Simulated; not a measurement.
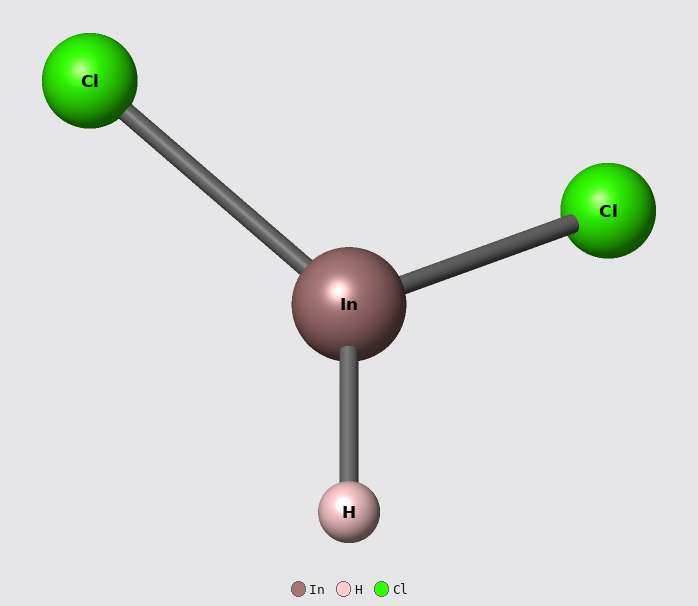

Sticks follow a distance rule. Harmonic vibrations computed with RKS PBE0-D4/def2-TZVP, core potentials on In at a stationary point of the same level.

> How many imaginary frequencies does it have?

A minimum: no imaginary frequency, and the lowest mode lies at 101 cm⁻¹.

> List the wavenumbers.

6 modes: 101, 362, 367, 380, 467, 1908 cm⁻¹.

Cost: a run of the PBE0-D4/def2-TZVP vibrational analysis behind this (4 atoms in its input) took 22 s (wall time) on 4 threads of Arm Neoverse V2. The host was shared, and the program was a development build.
